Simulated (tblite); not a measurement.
C4H7BOS: saddle-point search

- system: C4H7BOS, SMILES BC1=CCOCS1
- method: GFN2-xTB saddle search (eigenvector following) and harmonic vibrations, gas phase (tblite 0.8.0)

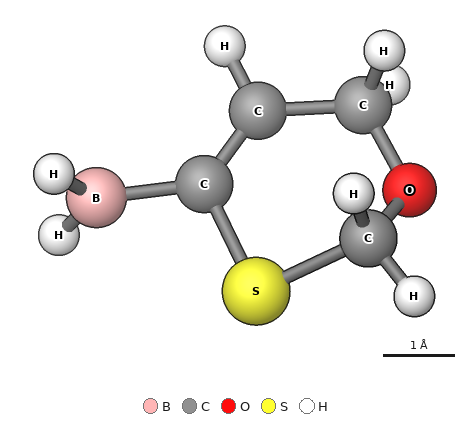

The structure as given in the input (ball-and-stick view, seen at a tilt). Bond lengths as drawn: B–C 1.55 Å, B–H 1.17 Å, C–C 1.33 to 1.50 Å, C–H 1.08 to 1.10 Å, C–O 1.38 to 1.41 Å and C–S 1.79 to 1.84 Å.

The input:
```
{"job": {"xc": "GFN2-xTB", "basis": "xTB", "kind": "saddle"}, "charge": 0, "multiplicity": 1}
B      2.554179     0.158843    -0.211187
C      1.032032     0.080796     0.065561
C      0.095039     1.016405     0.173797
C     -1.372212     0.820153     0.421505
O     -1.775897    -0.516922     0.648076
C     -1.197669    -1.410246    -0.224260
S      0.588699    -1.654494     0.152729
H      3.316475     0.063011     0.667926
H      2.926689     0.249437    -1.314262
H      0.383841     2.054639     0.084741
H     -1.944314     1.234778    -0.428010
H     -1.665652     1.365943     1.323479
H     -1.676866    -2.379519    -0.090094
H     -1.264344    -1.082825    -1.270001
```

The first line tells a small driver script what to run in tblite; the rest is the geometry in Å.

Run on 1 CPU thread, shared host.

Launch command:
```bash
OMP_NUM_THREADS=1 python <driver script> task.json out
```

What the program printed:
```
step      E/eV     max force
  0    -561.42806   0.0306
  1    -561.42676   0.0935
  2    -561.42819   0.0394
  3    -561.42756   0.0157
  4    -561.42668   0.0642
  5    -561.42721   0.0093
  6    -561.42688   0.0108
  7    -561.42674   0.0217
  8    -561.42676   0.0014
lowest wavenumbers (cm-1): -160.5 78.4 166.4 197.2 301.5 353.8
```

Trajectory as extended XYZ (Å, eV, eV/Å), 9 frames, from step=0 to step=8:
```
14
Properties=species:S:1:pos:R:3:forces:R:3 step=0 energy=-561.42806
B     2.5542    0.1588   -0.2112   -0.0070  -0.0060   0.0040
C     1.0320    0.0808    0.0656    0.0150   0.0000   0.0110
C     0.0950    1.0164    0.1738   -0.0110   0.0010  -0.0090
C    -1.3722    0.8202    0.4215   -0.0080   0.0170   0.0140
O    -1.7759   -0.5169    0.6481    0.0020   0.0030   0.0120
C    -1.1977   -1.4102   -0.2243    0.0100   0.0000  -0.0110
S     0.5887   -1.6545    0.1527    0.0120   0.0010  -0.0200
H     3.3165    0.0630    0.6679   -0.0190  -0.0230   0.0070
H     2.9267    0.2494   -1.3143    0.0020   0.0110  -0.0170
H     0.3838    2.0546    0.0847   -0.0050  -0.0020  -0.0070
H    -1.9443    1.2348   -0.4280    0.0270   0.0080  -0.0050
H    -1.6657    1.3659    1.3235   -0.0280  -0.0020   0.0030
H    -1.6769   -2.3795   -0.0901    0.0090   0.0050   0.0120
H    -1.2643   -1.0828   -1.2700    0.0010  -0.0140   0.0050
14
Properties=species:S:1:pos:R:3:forces:R:3 step=1 energy=-561.42676
B     2.5555    0.1551   -0.2135    0.0450   0.0010  -0.0320
C     1.0328    0.0928    0.0610    0.0160  -0.0100  -0.0050
C     0.0958    1.0248    0.1930   -0.0050  -0.0010  -0.0040
C    -1.3726    0.8199    0.4272   -0.0020   0.0060   0.0080
O    -1.7671   -0.5202    0.6517    0.0030   0.0030   0.0000
C    -1.1972   -1.4072   -0.2325    0.0040  -0.0030  -0.0030
S     0.5970   -1.6468    0.1131   -0.0060   0.0100  -0.0070
H     3.3125    0.1326    0.6782   -0.0370  -0.0080  -0.0520
H     2.9312    0.1500   -1.3237   -0.0240   0.0080   0.0900
H     0.3821    2.0649    0.1188   -0.0020  -0.0050  -0.0040
H    -1.9360    1.2294   -0.4306    0.0120   0.0030   0.0000
H    -1.6828    1.3637    1.3248   -0.0090  -0.0020  -0.0020
H    -1.6675   -2.3798   -0.0908    0.0040   0.0040   0.0030
H    -1.2837   -1.0794   -1.2766    0.0010  -0.0070   0.0080
14
Properties=species:S:1:pos:R:3:forces:R:3 step=2 energy=-561.42819
B     2.5572    0.1608   -0.2112   -0.0190  -0.0040   0.0140
C     1.0336    0.0842    0.0566    0.0000   0.0050   0.0090
C     0.0986    1.0196    0.1835   -0.0010  -0.0010  -0.0050
C    -1.3699    0.8201    0.4212   -0.0060   0.0090   0.0050
O    -1.7664   -0.5172    0.6570    0.0030   0.0000   0.0000
C    -1.2028   -1.4108   -0.2248    0.0040   0.0000  -0.0050
S     0.5923   -1.6528    0.1129    0.0010   0.0050  -0.0080
H     3.3110    0.0858    0.6763    0.0010  -0.0180   0.0190
H     2.9377    0.2258   -1.3123    0.0080   0.0110  -0.0370
H     0.3890    2.0586    0.1109   -0.0030  -0.0040  -0.0040
H    -1.9340    1.2240   -0.4390    0.0110   0.0020   0.0000
H    -1.6772    1.3718    1.3148   -0.0100  -0.0020  -0.0010
H    -1.6750   -2.3815   -0.0758    0.0060   0.0040   0.0050
H    -1.2942   -1.0884   -1.2703    0.0030  -0.0080   0.0090
14
Properties=species:S:1:pos:R:3:forces:R:3 step=3 energy=-561.42756
B     2.5585    0.1605   -0.2116    0.0050   0.0000   0.0000
C     1.0341    0.0881    0.0523    0.0010   0.0000   0.0020
C     0.0999    1.0224    0.1912    0.0000  -0.0020  -0.0020
C    -1.3692    0.8198    0.4231   -0.0010   0.0030   0.0020
O    -1.7617   -0.5184    0.6599    0.0020  -0.0010  -0.0030
C    -1.2045   -1.4100   -0.2278    0.0020  -0.0010  -0.0010
S     0.5948   -1.6500    0.0901   -0.0050   0.0070  -0.0010
H     3.3081    0.1178    0.6830   -0.0080  -0.0100  -0.0090
H     2.9428    0.1862   -1.3149   -0.0030   0.0070   0.0080
H     0.3902    2.0620    0.1273   -0.0010  -0.0030  -0.0030
H    -1.9294    1.2205   -0.4411    0.0030   0.0010   0.0000
H    -1.6836    1.3717    1.3140   -0.0030   0.0000  -0.0010
H    -1.6720   -2.3820   -0.0732    0.0030   0.0020   0.0010
H    -1.3080   -1.0886   -1.2724    0.0030  -0.0030   0.0070
14
Properties=species:S:1:pos:R:3:forces:R:3 step=4 energy=-561.42668
B     2.5598    0.1618   -0.2114    0.0410   0.0030  -0.0010
C     1.0346    0.0866    0.0486    0.0090  -0.0070   0.0010
C     0.1021    1.0210    0.1978   -0.0020   0.0010   0.0000
C    -1.3674    0.8185    0.4265    0.0020  -0.0020  -0.0010
O    -1.7606   -0.5200    0.6600   -0.0010   0.0000   0.0020
C    -1.2079   -1.4092   -0.2329    0.0020   0.0000   0.0010
S     0.5930   -1.6508    0.0728   -0.0020   0.0020   0.0010
H     3.3074    0.1735    0.6886   -0.0360  -0.0040  -0.0530
H     2.9465    0.1354   -1.3156   -0.0100   0.0050   0.0530
H     0.3932    2.0606    0.1391    0.0000   0.0010  -0.0010
H    -1.9257    1.2212   -0.4378   -0.0010   0.0020  -0.0030
H    -1.6834    1.3684    1.3179   -0.0010   0.0020   0.0030
H    -1.6741   -2.3816   -0.0779   -0.0020  -0.0020   0.0010
H    -1.3175   -1.0855   -1.2757    0.0010   0.0010  -0.0030
14
Properties=species:S:1:pos:R:3:forces:R:3 step=5 energy=-561.42721
B     2.5597    0.1625   -0.2111   -0.0030  -0.0010   0.0030
C     1.0347    0.0857    0.0492   -0.0010   0.0010   0.0020
C     0.1019    1.0207    0.1936    0.0010  -0.0010  -0.0010
C    -1.3676    0.8192    0.4238   -0.0010   0.0020   0.0000
O    -1.7605   -0.5187    0.6614    0.0020  -0.0010  -0.0030
C    -1.2077   -1.4103   -0.2291    0.0010   0.0000   0.0000
S     0.5931   -1.6516    0.0787   -0.0040   0.0050   0.0000
H     3.3069    0.1400    0.6856    0.0000  -0.0070   0.0020
H     2.9468    0.1723   -1.3129    0.0010   0.0060  -0.0070
H     0.3936    2.0602    0.1336   -0.0010  -0.0020  -0.0020
H    -1.9264    1.2193   -0.4416    0.0010   0.0000   0.0010
H    -1.6832    1.3719    1.3138   -0.0010   0.0000  -0.0010
H    -1.6747   -2.3822   -0.0721    0.0020   0.0020   0.0000
H    -1.3167   -1.0890   -1.2730    0.0020  -0.0020   0.0050
14
Properties=species:S:1:pos:R:3:forces:R:3 step=6 energy=-561.42688
B     2.5603    0.1635   -0.2110    0.0050   0.0000   0.0010
C     1.0349    0.0839    0.0474    0.0010   0.0000   0.0010
C     0.1031    1.0193    0.1966    0.0000   0.0000  -0.0010
C    -1.3665    0.8184    0.4258    0.0000   0.0000   0.0000
O    -1.7604   -0.5196    0.6612    0.0010   0.0000  -0.0010
C    -1.2097   -1.4099   -0.2318    0.0010   0.0000   0.0000
S     0.5916   -1.6528    0.0710   -0.0020   0.0020   0.0000
H     3.3060    0.1713    0.6879   -0.0060  -0.0040  -0.0080
H     2.9493    0.1458   -1.3126   -0.0010   0.0030   0.0060
H     0.3955    2.0586    0.1384    0.0000  -0.0010  -0.0010
H    -1.9248    1.2204   -0.4391    0.0000   0.0000   0.0000
H    -1.6819    1.3698    1.3166    0.0000   0.0000   0.0000
H    -1.6767   -2.3819   -0.0754    0.0010   0.0010   0.0000
H    -1.3207   -1.0869   -1.2749    0.0010  -0.0010   0.0020
14
Properties=species:S:1:pos:R:3:forces:R:3 step=7 energy=-561.42674
B     2.5613    0.1653   -0.2106    0.0130   0.0000   0.0020
C     1.0354    0.0810    0.0448    0.0030  -0.0020   0.0010
C     0.1051    1.0172    0.1994    0.0000   0.0000   0.0000
C    -1.3649    0.8174    0.4273    0.0000   0.0000   0.0000
O    -1.7600   -0.5202    0.6618    0.0000   0.0000  -0.0010
C    -1.2128   -1.4099   -0.2341    0.0000   0.0000   0.0000
S     0.5893   -1.6547    0.0611   -0.0010   0.0020   0.0000
H     3.3048    0.2025    0.6900   -0.0120  -0.0010  -0.0180
H     2.9531    0.1233   -1.3108   -0.0020   0.0010   0.0150
H     0.3986    2.0563    0.1442    0.0000   0.0000   0.0000
H    -1.9224    1.2204   -0.4376    0.0000   0.0000   0.0000
H    -1.6802    1.3687    1.3182    0.0000   0.0000   0.0000
H    -1.6799   -2.3817   -0.0772    0.0000   0.0000   0.0000
H    -1.3274   -1.0856   -1.2764    0.0000   0.0000   0.0010
14
Properties=species:S:1:pos:R:3:forces:R:3 step=8 energy=-561.42676
B     2.5617    0.1663   -0.2103    0.0000  -0.0010   0.0010
C     1.0357    0.0796    0.0438    0.0000   0.0000   0.0010
C     0.1059    1.0163    0.1998    0.0000   0.0000   0.0000
C    -1.3642    0.8172    0.4271    0.0000   0.0000   0.0000
O    -1.7596   -0.5202    0.6625    0.0000   0.0000   0.0000
C    -1.2142   -1.4102   -0.2342    0.0000   0.0000   0.0000
S     0.5884   -1.6556    0.0575    0.0000   0.0010   0.0000
H     3.3039    0.2082    0.6901   -0.0010   0.0000  -0.0010
H     2.9550    0.1221   -1.3093    0.0000   0.0000  -0.0010
H     0.4003    2.0553    0.1462    0.0000   0.0000   0.0000
H    -1.9213    1.2198   -0.4382    0.0000   0.0000   0.0000
H    -1.6796    1.3691    1.3175    0.0000   0.0000   0.0000
H    -1.6813   -2.3818   -0.0763    0.0000   0.0000   0.0000
H    -1.3307   -1.0860   -1.2763    0.0000   0.0000   0.0000
```

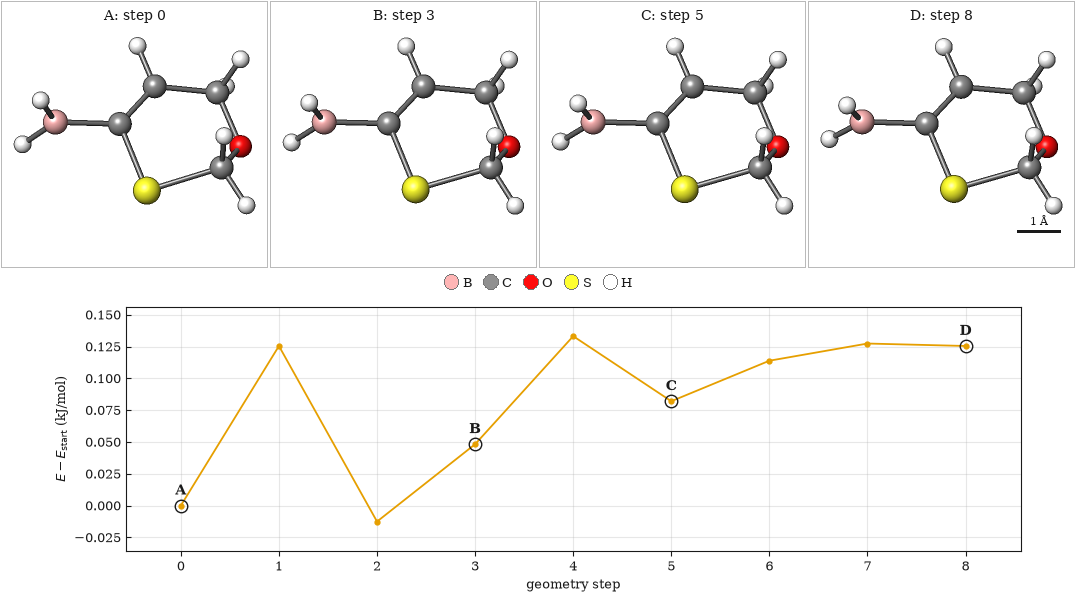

Frames of the saddle-point search (ball-and-stick view, seen at a tilt) above the curves, on which the letters mark them (steps are counted from 0).

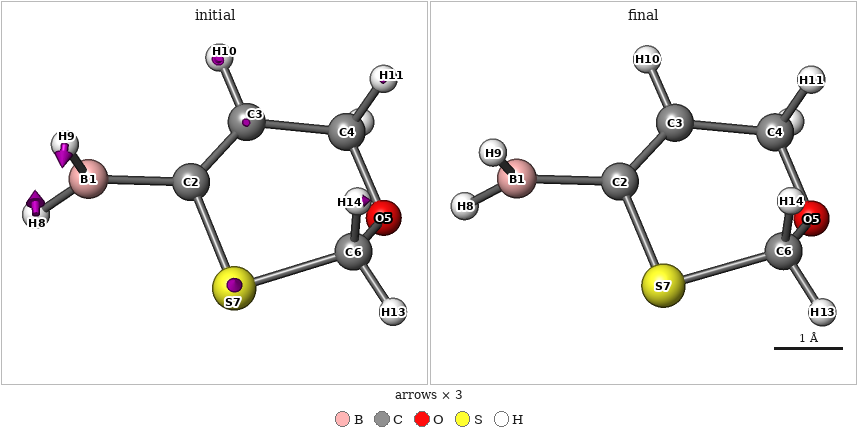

Before (left) and after (right) the saddle-point search, at one scale (ball-and-stick view, seen at a tilt). The pink arrows give the displacements, magnified 3 times. The atom that moves furthest after the best rigid fit is H8 (0.15 Å). Largest moves by element: H 0.15 Å, S 0.10 Å, C 0.03 Å, O 0.02 Å, B 0.01 Å. Over 8 geometry steps the energy rises by 0.13 kJ/mol. The largest force component goes from 0.028 to 0.001 eV/Å. (Atoms are counted from 1 in the order of the input.)

Key numbers:

```csv
quantity,value
outcome,converged
total energy,−561.4268 eV
point group,C1
wall time,3.6 s
peak memory,0.19 GiB
```

Hardware used: one thread of Arm Neoverse N1. The machine was shared with other jobs.
